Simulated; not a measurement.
## Molecular dynamics of C3H10Al (part 1 of 3)

The run: molecular dynamics of C3H10Al, multiplicity 2. Method and program: UKS PBE0/cc-pVDZ.

It belongs to a series of runs on one base structure; here: dynamics from the highest image of the converged band. Figures and captions count atoms from 1; the log counts them from 0 in places.

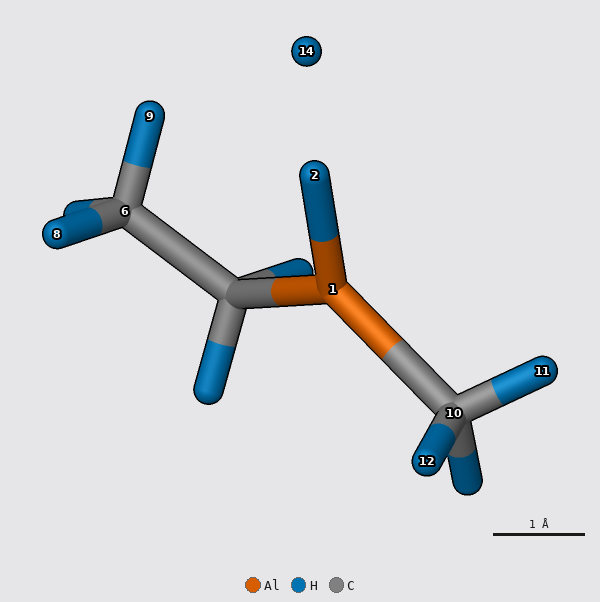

**Figure 1.** The structure as given in the input (stick view, seen at a tilt; atoms are numbered from 1 in the order of the input). Sticks mark near contacts. Bond lengths as drawn: Al–C 1.97 to 1.98 Å, Al–H 1.63 Å, C–C 1.53 Å and C–H 1.10 to 1.11 Å.

## Input
```yaml
crystal:
  periodic: [false, false, false]
  atoms:
    - { symbol: Al, position_ang: [-0.05642, 0.120674, -0.070591] }
    - { symbol: H, position_ang: [-0.123082, 0.305311, 1.550126] }
    - { symbol: C, position_ang: [1.711328, 0.110145, -0.960351] }
    - { symbol: H, position_ang: [1.891029, -0.941242, -1.265849] }
    - { symbol: H, position_ang: [1.621732, 0.65587, -1.918875] }
    - { symbol: C, position_ang: [2.897972, 0.629879, -0.147486] }
    - { symbol: H, position_ang: [3.853553, 0.536242, -0.690907] }
    - { symbol: H, position_ang: [2.779409, 1.694785, 0.111964] }
    - { symbol: H, position_ang: [3.01118, 0.086149, 0.804582] }
    - { symbol: C, position_ang: [-1.745317, -0.117102, -1.055143] }
    - { symbol: H, position_ang: [-2.353297, -0.925252, -0.612676] }
    - { symbol: H, position_ang: [-2.358074, 0.799788, -0.982737] }
    - { symbol: H, position_ang: [-1.60398, -0.340177, -2.124741] }
    - { symbol: H, position_ang: [-0.191634, 0.333335, 3.23889] }
magnetization:
  spin_polarized: true
  initial_magnetization: 1
basis:
  gaussian: { orbitals: cc-pVDZ }
hamiltonian:
  xc: pbe0
md:
  timestep: 0.5
  n_steps: 200
  ensemble: nve
  temperature: 100.0
  initial_velocities: maxwell_boltzmann
  seed: 4152
```

Run on 4 threads of Arm Neoverse V2, 24 GiB of memory available, shared host.

Launched with:
```bash
dft run input.yaml --threads 4 --pin off --max-ram 5120MiB --backend cpu --events-out ev --progress --plain --runs-dir out
```

## What the program printed
```
Engine: dft, aarch64-unknown-linux-gnu
Functional definition: PBE0
  parameter a = 0.25
  parameter kappa = 0.804
  parameter beta = 0.06672455060314922
  exchange = (1 - a)*pbe_x(kappa = kappa, mu = beta*pi^2/3) + a*exact_x
  correlation = pbe_c(beta = beta)
1189 factors; integrals over basis functions are off by at most 3.8e-4 eV
mean field evaluation 1: about -9850.9722 eV, gradient 4.5e1 eV
mean field evaluation 2: about -9846.6996 eV, gradient 5.1e1 eV
mean field evaluation 4: about -9861.0297 eV, gradient 1.9e0 eV
mean field evaluation 8: about -9861.0790 eV, gradient 1.0e-1 eV
mean field evaluation 16: about -9861.0792 eV, gradient 1.1e-4 eV
mean field -9861.07922293 eV, -362.3879773633 hartree, gradient 3.1e-5 eV, S^2 0.752656; 0 other end points of the search recorded, 0 dependent functions left out
the calculation of the forces begins
reference -9861.07925982 eV, -362.3879787189 hartree; 21, 20 occupied and 89, 90 virtual orbitals, 1189 factors
md step     0: t =     0.00 fs  T =   100.0 K  F+E_penalty+E_count = -9861.07922293 eV  E_kin = 0.155112 eV  conserved = -9860.92411094 eV  (29 SCF iters)
these checks for a lower state are left out or cut short: starts, cluster_reference, orbital_swaps, neighbouring_geometries, increment
1189 factors; integrals over basis functions are off by at most 3.7e-4 eV
mean field -9861.07623963 eV, -362.3878677289 hartree, gradient 2.5e-5 eV, S^2 0.752460; 0 other end points of the search recorded, 0 dependent functions left out
the calculation of the forces begins
reference -9861.07627653 eV, -362.3878690848 hartree; 21, 20 occupied and 89, 90 virtual orbitals, 1189 factors
md step     1: t =     0.50 fs  T =    98.1 K  F+E_penalty+E_count = -9861.07623963 eV  E_kin = 0.152170 eV  conserved = -9860.92406918 eV  (27 SCF iters)
[... from here on the SCF iterations and repeated set-up lines of each step are left out, up to the last step ...]
md step     2: t =     1.00 fs  T =    92.9 K  F+E_penalty+E_count = -9861.06801331 eV  E_kin = 0.144046 eV  conserved = -9860.92396707 eV  (26 SCF iters)
md step     3: t =     1.50 fs  T =    85.3 K  F+E_penalty+E_count = -9861.05614229 eV  E_kin = 0.132308 eV  conserved = -9860.92383465 eV  (26 SCF iters)
md step     4: t =     2.00 fs  T =    76.7 K  F+E_penalty+E_count = -9861.04271767 eV  E_kin = 0.119014 eV  conserved = -9860.92370394 eV  (26 SCF iters)
md step     5: t =     2.50 fs  T =    68.5 K  F+E_penalty+E_count = -9861.02981639 eV  E_kin = 0.106215 eV  conserved = -9860.92360143 eV  (26 SCF iters)
md step     6: t =     3.00 fs  T =    61.6 K  F+E_penalty+E_count = -9861.01907303 eV  E_kin = 0.095528 eV  conserved = -9860.92354470 eV  (26 SCF iters)
md step     7: t =     3.50 fs  T =    56.6 K  F+E_penalty+E_count = -9861.01139680 eV  E_kin = 0.087856 eV  conserved = -9860.92354046 eV  (26 SCF iters)
md step     8: t =     4.00 fs  T =    53.7 K  F+E_penalty+E_count = -9861.00686662 eV  E_kin = 0.083283 eV  conserved = -9860.92358341 eV  (26 SCF iters)
md step     9: t =     4.50 fs  T =    52.3 K  F+E_penalty+E_count = -9861.00481571 eV  E_kin = 0.081158 eV  conserved = -9860.92365765 eV  (26 SCF iters)
md step    10: t =     5.00 fs  T =    51.8 K  F+E_penalty+E_count = -9861.00409272 eV  E_kin = 0.080354 eV  conserved = -9860.92373849 eV  (26 SCF iters)
md step    11: t =     5.50 fs  T =    51.4 K  F+E_penalty+E_count = -9861.00346151 eV  E_kin = 0.079665 eV  conserved = -9860.92379680 eV  (26 SCF iters)
md step    12: t =     6.00 fs  T =    50.4 K  F+E_penalty+E_count = -9861.00205841 eV  E_kin = 0.078251 eV  conserved = -9860.92380761 eV  (26 SCF iters)
md step    13: t =     6.50 fs  T =    49.0 K  F+E_penalty+E_count = -9860.99977224 eV  E_kin = 0.076011 eV  conserved = -9860.92376083 eV  (26 SCF iters)
md step    14: t =     7.00 fs  T =    47.5 K  F+E_penalty+E_count = -9860.99738294 eV  E_kin = 0.073713 eV  conserved = -9860.92367001 eV  (26 SCF iters)
md step    15: t =     7.50 fs  T =    46.9 K  F+E_penalty+E_count = -9860.99633258 eV  E_kin = 0.072760 eV  conserved = -9860.92357254 eV  (26 SCF iters)
md step    16: t =     8.00 fs  T =    48.1 K  F+E_penalty+E_count = -9860.99813768 eV  E_kin = 0.074621 eV  conserved = -9860.92351648 eV  (25 SCF iters)
md step    17: t =     8.50 fs  T =    51.6 K  F+E_penalty+E_count = -9861.00365098 eV  E_kin = 0.080113 eV  conserved = -9860.92353760 eV  (25 SCF iters)
md step    18: t =     9.00 fs  T =    57.3 K  F+E_penalty+E_count = -9861.01252054 eV  E_kin = 0.088881 eV  conserved = -9860.92363922 eV  (25 SCF iters)
md step    19: t =     9.50 fs  T =    64.1 K  F+E_penalty+E_count = -9861.02314501 eV  E_kin = 0.099357 eV  conserved = -9860.92378826 eV  (25 SCF iters)
md step    20: t =    10.00 fs  T =    70.4 K  F+E_penalty+E_count = -9861.03317743 eV  E_kin = 0.109245 eV  conserved = -9860.92393218 eV  (26 SCF iters)
md step    21: t =    10.50 fs  T =    75.0 K  F+E_penalty+E_count = -9861.04033510 eV  E_kin = 0.116312 eV  conserved = -9860.92402286 eV  (25 SCF iters)
md step    22: t =    11.00 fs  T =    76.8 K  F+E_penalty+E_count = -9861.04314539 eV  E_kin = 0.119109 eV  conserved = -9860.92403589 eV  (30 SCF iters)
md step    23: t =    11.50 fs  T =    75.7 K  F+E_penalty+E_count = -9861.04133846 eV  E_kin = 0.117363 eV  conserved = -9860.92397537 eV  (25 SCF iters)
md step    24: t =    12.00 fs  T =    72.2 K  F+E_penalty+E_count = -9861.03580716 eV  E_kin = 0.111941 eV  conserved = -9860.92386569 eV  (25 SCF iters)
md step    25: t =    12.50 fs  T =    67.4 K  F+E_penalty+E_count = -9861.02823834 eV  E_kin = 0.104498 eV  conserved = -9860.92373989 eV  (26 SCF iters)
md step    26: t =    13.00 fs  T =    62.5 K  F+E_penalty+E_count = -9861.02059513 eV  E_kin = 0.096966 eV  conserved = -9860.92362960 eV  (26 SCF iters)
md step    27: t =    13.50 fs  T =    58.7 K  F+E_penalty+E_count = -9861.01461478 eV  E_kin = 0.091057 eV  conserved = -9860.92355800 eV  (27 SCF iters)
md step    28: t =    14.00 fs  T =    56.7 K  F+E_penalty+E_count = -9861.01143293 eV  E_kin = 0.087896 eV  conserved = -9860.92353713 eV  (26 SCF iters)
md step    29: t =    14.50 fs  T =    56.6 K  F+E_penalty+E_count = -9861.01138539 eV  E_kin = 0.087818 eV  conserved = -9860.92356740 eV  (26 SCF iters)
md step    30: t =    15.00 fs  T =    58.3 K  F+E_penalty+E_count = -9861.01399916 eV  E_kin = 0.090361 eV  conserved = -9860.92363844 eV  (26 SCF iters)
md step    31: t =    15.50 fs  T =    60.9 K  F+E_penalty+E_count = -9861.01816054 eV  E_kin = 0.094430 eV  conserved = -9860.92373075 eV  (26 SCF iters)
md step    32: t =    16.00 fs  T =    63.6 K  F+E_penalty+E_count = -9861.02243064 eV  E_kin = 0.098612 eV  conserved = -9860.92381868 eV  (27 SCF iters)
md step    33: t =    16.50 fs  T =    65.5 K  F+E_penalty+E_count = -9861.02545670 eV  E_kin = 0.101581 eV  conserved = -9860.92387523 eV  (26 SCF iters)
md step    34: t =    17.00 fs  T =    66.1 K  F+E_penalty+E_count = -9861.02639648 eV  E_kin = 0.102517 eV  conserved = -9860.92387965 eV  (27 SCF iters)
md step    35: t =    17.50 fs  T =    65.4 K  F+E_penalty+E_count = -9861.02523609 eV  E_kin = 0.101410 eV  conserved = -9860.92382608 eV  (26 SCF iters)
md step    36: t =    18.00 fs  T =    63.9 K  F+E_penalty+E_count = -9861.02286725 eV  E_kin = 0.099137 eV  conserved = -9860.92373027 eV  (26 SCF iters)
md step    37: t =    18.50 fs  T =    62.7 K  F+E_penalty+E_count = -9861.02082857 eV  E_kin = 0.097201 eV  conserved = -9860.92362797 eV  (26 SCF iters)
md step    38: t =    19.00 fs  T =    62.6 K  F+E_penalty+E_count = -9861.02073822 eV  E_kin = 0.097174 eV  conserved = -9860.92356402 eV  (27 SCF iters)
md step    39: t =    19.50 fs  T =    64.5 K  F+E_penalty+E_count = -9861.02360579 eV  E_kin = 0.100035 eV  conserved = -9860.92357103 eV  (26 SCF iters)
md step    40: t =    20.00 fs  T =    68.1 K  F+E_penalty+E_count = -9861.02933654 eV  E_kin = 0.105684 eV  conserved = -9860.92365205 eV  (26 SCF iters)
md step    41: t =    20.50 fs  T =    72.8 K  F+E_penalty+E_count = -9861.03669088 eV  E_kin = 0.112914 eV  conserved = -9860.92377648 eV  (26 SCF iters)
md step    42: t =    21.00 fs  T =    77.3 K  F+E_penalty+E_count = -9861.04374896 eV  E_kin = 0.119854 eV  conserved = -9860.92389534 eV  (26 SCF iters)
md step    43: t =    21.50 fs  T =    80.4 K  F+E_penalty+E_count = -9861.04866003 eV  E_kin = 0.124696 eV  conserved = -9860.92396436 eV  (26 SCF iters)
md step    44: t =    22.00 fs  T =    81.5 K  F+E_penalty+E_count = -9861.05032730 eV  E_kin = 0.126365 eV  conserved = -9860.92396210 eV  (26 SCF iters)
md step    45: t =    22.50 fs  T =    80.5 K  F+E_penalty+E_count = -9861.04875084 eV  E_kin = 0.124856 eV  conserved = -9860.92389496 eV  (30 SCF iters)
md step    46: t =    23.00 fs  T =    78.1 K  F+E_penalty+E_count = -9861.04494658 eV  E_kin = 0.121157 eV  conserved = -9860.92378933 eV  (26 SCF iters)
md step    47: t =    23.50 fs  T =    75.3 K  F+E_penalty+E_count = -9861.04054617 eV  E_kin = 0.116867 eV  conserved = -9860.92367963 eV  (26 SCF iters)
md step    48: t =    24.00 fs  T =    73.3 K  F+E_penalty+E_count = -9861.03726360 eV  E_kin = 0.113667 eV  conserved = -9860.92359662 eV  (25 SCF iters)
md step    49: t =    24.50 fs  T =    72.8 K  F+E_penalty+E_count = -9861.03640629 eV  E_kin = 0.112846 eV  conserved = -9860.92356068 eV  (25 SCF iters)
md step    50: t =    25.00 fs  T =    74.1 K  F+E_penalty+E_count = -9861.03854443 eV  E_kin = 0.114965 eV  conserved = -9860.92357931 eV  (25 SCF iters)
md step    51: t =    25.50 fs  T =    77.2 K  F+E_penalty+E_count = -9861.04338520 eV  E_kin = 0.119738 eV  conserved = -9860.92364749 eV  (26 SCF iters)
md step    52: t =    26.00 fs  T =    81.3 K  F+E_penalty+E_count = -9861.04984969 eV  E_kin = 0.126100 eV  conserved = -9860.92374958 eV  (25 SCF iters)
md step    53: t =    26.50 fs  T =    85.4 K  F+E_penalty+E_count = -9861.05632299 eV  E_kin = 0.132461 eV  conserved = -9860.92386207 eV  (24 SCF iters)
md step    54: t =    27.00 fs  T =    88.4 K  F+E_penalty+E_count = -9861.06103272 eV  E_kin = 0.137076 eV  conserved = -9860.92395685 eV  (24 SCF iters)
md step    55: t =    27.50 fs  T =    89.3 K  F+E_penalty+E_count = -9861.06249778 eV  E_kin = 0.138491 eV  conserved = -9860.92400660 eV  (24 SCF iters)
md step    56: t =    28.00 fs  T =    87.7 K  F+E_penalty+E_count = -9861.05996248 eV  E_kin = 0.135971 eV  conserved = -9860.92399110 eV  (24 SCF iters)
md step    57: t =    28.50 fs  T =    83.7 K  F+E_penalty+E_count = -9861.05370441 eV  E_kin = 0.129798 eV  conserved = -9860.92390638 eV  (24 SCF iters)
md step    58: t =    29.00 fs  T =    78.2 K  F+E_penalty+E_count = -9861.04508289 eV  E_kin = 0.121312 eV  conserved = -9860.92377065 eV  (24 SCF iters)
md step    59: t =    29.50 fs  T =    72.6 K  F+E_penalty+E_count = -9861.03623670 eV  E_kin = 0.112612 eV  conserved = -9860.92362431 eV  (25 SCF iters)
md step    60: t =    30.00 fs  T =    68.3 K  F+E_penalty+E_count = -9861.02945074 eV  E_kin = 0.105934 eV  conserved = -9860.92351691 eV  (26 SCF iters)
md step    61: t =    30.50 fs  T =    66.3 K  F+E_penalty+E_count = -9861.02639019 eV  E_kin = 0.102904 eV  conserved = -9860.92348656 eV  (26 SCF iters)
md step    62: t =    31.00 fs  T =    67.0 K  F+E_penalty+E_count = -9861.02752301 eV  E_kin = 0.103983 eV  conserved = -9860.92354034 eV  (25 SCF iters)
md step    63: t =    31.50 fs  T =    69.9 K  F+E_penalty+E_count = -9861.03201624 eV  E_kin = 0.108366 eV  conserved = -9860.92365000 eV  (25 SCF iters)
md step    64: t =    32.00 fs  T =    73.8 K  F+E_penalty+E_count = -9861.03816273 eV  E_kin = 0.114396 eV  conserved = -9860.92376721 eV  (25 SCF iters)
md step    65: t =    32.50 fs  T =    77.5 K  F+E_penalty+E_count = -9861.04411476 eV  E_kin = 0.120267 eV  conserved = -9860.92384818 eV  (26 SCF iters)
md step    66: t =    33.00 fs  T =    80.4 K  F+E_penalty+E_count = -9861.04856405 eV  E_kin = 0.124693 eV  conserved = -9860.92387110 eV  (26 SCF iters)
md step    67: t =    33.50 fs  T =    82.0 K  F+E_penalty+E_count = -9861.05109356 eV  E_kin = 0.127253 eV  conserved = -9860.92384015 eV  (27 SCF iters)
md step    68: t =    34.00 fs  T =    82.7 K  F+E_penalty+E_count = -9861.05213073 eV  E_kin = 0.128353 eV  conserved = -9860.92377768 eV  (26 SCF iters)
md step    69: t =    34.50 fs  T =    83.1 K  F+E_penalty+E_count = -9861.05261389 eV  E_kin = 0.128902 eV  conserved = -9860.92371195 eV  (29 SCF iters)
md step    70: t =    35.00 fs  T =    83.7 K  F+E_penalty+E_count = -9861.05355474 eV  E_kin = 0.129888 eV  conserved = -9860.92366710 eV  (26 SCF iters)
md step    71: t =    35.50 fs  T =    85.1 K  F+E_penalty+E_count = -9861.05565468 eV  E_kin = 0.131997 eV  conserved = -9860.92365781 eV  (27 SCF iters)
md step    72: t =    36.00 fs  T =    87.3 K  F+E_penalty+E_count = -9861.05906469 eV  E_kin = 0.135376 eV  conserved = -9860.92368825 eV  (26 SCF iters)
md step    73: t =    36.50 fs  T =    90.0 K  F+E_penalty+E_count = -9861.06331554 eV  E_kin = 0.139563 eV  conserved = -9860.92375213 eV  (27 SCF iters)
md step    74: t =    37.00 fs  T =    92.6 K  F+E_penalty+E_count = -9861.06741055 eV  E_kin = 0.143575 eV  conserved = -9860.92383560 eV  (26 SCF iters)
md step    75: t =    37.50 fs  T =    94.2 K  F+E_penalty+E_count = -9861.07005016 eV  E_kin = 0.146132 eV  conserved = -9860.92391852 eV  (25 SCF iters)
md step    76: t =    38.00 fs  T =    94.1 K  F+E_penalty+E_count = -9861.06995415 eV  E_kin = 0.145976 eV  conserved = -9860.92397810 eV  (26 SCF iters)
md step    77: t =    38.50 fs  T =    91.7 K  F+E_penalty+E_count = -9861.06622856 eV  E_kin = 0.142236 eV  conserved = -9860.92399246 eV  (25 SCF iters)
md step    78: t =    39.00 fs  T =    86.9 K  F+E_penalty+E_count = -9861.05870620 eV  E_kin = 0.134759 eV  conserved = -9860.92394733 eV  (25 SCF iters)
md step    79: t =    39.50 fs  T =    80.1 K  F+E_penalty+E_count = -9861.04816019 eV  E_kin = 0.124317 eV  conserved = -9860.92384302 eV  (27 SCF iters)
md step    80: t =    40.00 fs  T =    72.6 K  F+E_penalty+E_count = -9861.03628386 eV  E_kin = 0.112585 eV  conserved = -9860.92369927 eV  (25 SCF iters)
md step    81: t =    40.50 fs  T =    65.6 K  F+E_penalty+E_count = -9861.02536750 eV  E_kin = 0.101814 eV  conserved = -9860.92355374 eV  (25 SCF iters)
md step    82: t =    41.00 fs  T =    60.8 K  F+E_penalty+E_count = -9861.01770482 eV  E_kin = 0.094254 eV  conserved = -9860.92345129 eV  (25 SCF iters)
md step    83: t =    41.50 fs  T =    59.0 K  F+E_penalty+E_count = -9861.01490157 eV  E_kin = 0.091476 eV  conserved = -9860.92342554 eV  (24 SCF iters)
md step    84: t =    42.00 fs  T =    60.5 K  F+E_penalty+E_count = -9861.01736207 eV  E_kin = 0.093879 eV  conserved = -9860.92348299 eV  (24 SCF iters)
md step    85: t =    42.50 fs  T =    64.9 K  F+E_penalty+E_count = -9861.02419216 eV  E_kin = 0.100593 eV  conserved = -9860.92359932 eV  (24 SCF iters)
md step    86: t =    43.00 fs  T =    70.8 K  F+E_penalty+E_count = -9861.03357061 eV  E_kin = 0.109839 eV  conserved = -9860.92373145 eV  (24 SCF iters)
md step    87: t =    43.50 fs  T =    77.1 K  F+E_penalty+E_count = -9861.04340896 eV  E_kin = 0.119571 eV  conserved = -9860.92383769 eV  (24 SCF iters)
md step    88: t =    44.00 fs  T =    82.6 K  F+E_penalty+E_count = -9861.05199837 eV  E_kin = 0.128105 eV  conserved = -9860.92389377 eV  (24 SCF iters)
md step    89: t =    44.50 fs  T =    86.7 K  F+E_penalty+E_count = -9861.05839872 eV  E_kin = 0.134502 eV  conserved = -9860.92389713 eV  (24 SCF iters)
md step    90: t =    45.00 fs  T =    89.4 K  F+E_penalty+E_count = -9861.06249296 eV  E_kin = 0.138631 eV  conserved = -9860.92386197 eV  (24 SCF iters)
md step    91: t =    45.50 fs  T =    90.9 K  F+E_penalty+E_count = -9861.06478228 eV  E_kin = 0.140971 eV  conserved = -9860.92381165 eV  (24 SCF iters)
md step    92: t =    46.00 fs  T =    91.7 K  F+E_penalty+E_count = -9861.06605236 eV  E_kin = 0.142291 eV  conserved = -9860.92376160 eV  (24 SCF iters)
md step    93: t =    46.50 fs  T =    92.4 K  F+E_penalty+E_count = -9861.06707169 eV  E_kin = 0.143343 eV  conserved = -9860.92372841 eV  (29 SCF iters)
md step    94: t =    47.00 fs  T =    93.2 K  F+E_penalty+E_count = -9861.06835179 eV  E_kin = 0.144633 eV  conserved = -9860.92371908 eV  (25 SCF iters)
md step    95: t =    47.50 fs  T =    94.3 K  F+E_penalty+E_count = -9861.07003050 eV  E_kin = 0.146296 eV  conserved = -9860.92373441 eV  (24 SCF iters)
md step    96: t =    48.00 fs  T =    95.5 K  F+E_penalty+E_count = -9861.07185910 eV  E_kin = 0.148090 eV  conserved = -9860.92376913 eV  (25 SCF iters)
md step    97: t =    48.50 fs  T =    96.4 K  F+E_penalty+E_count = -9861.07328557 eV  E_kin = 0.149472 eV  conserved = -9860.92381369 eV  (25 SCF iters)
md step    98: t =    49.00 fs  T =    96.6 K  F+E_penalty+E_count = -9861.07361599 eV  E_kin = 0.149762 eV  conserved = -9860.92385424 eV  (24 SCF iters)
md step    99: t =    49.50 fs  T =    95.6 K  F+E_penalty+E_count = -9861.07223847 eV  E_kin = 0.148364 eV  conserved = -9860.92387495 eV  (24 SCF iters)
md step   100: t =    50.00 fs  T =    93.5 K  F+E_penalty+E_count = -9861.06887308 eV  E_kin = 0.145012 eV  conserved = -9860.92386150 eV  (24 SCF iters)
md step   101: t =    50.50 fs  T =    90.2 K  F+E_penalty+E_count = -9861.06378745 eV  E_kin = 0.139980 eV  conserved = -9860.92380742 eV  (24 SCF iters)
md step   102: t =    51.00 fs  T =    86.5 K  F+E_penalty+E_count = -9861.05788491 eV  E_kin = 0.134165 eV  conserved = -9860.92372006 eV  (26 SCF iters)
md step   103: t =    51.50 fs  T =    83.1 K  F+E_penalty+E_count = -9861.05257332 eV  E_kin = 0.128950 eV  conserved = -9860.92362354 eV  (25 SCF iters)
md step   104: t =    52.00 fs  T =    81.1 K  F+E_penalty+E_count = -9861.04937941 eV  E_kin = 0.125826 eV  conserved = -9860.92355316 eV  (26 SCF iters)
```

Cost: the PBE0/cc-pVDZ dynamics run behind this (14 atoms in its input) took 6.3 min (wall time) on 4 threads of Arm Neoverse V2. The machine was shared with other jobs. The program was a development build.
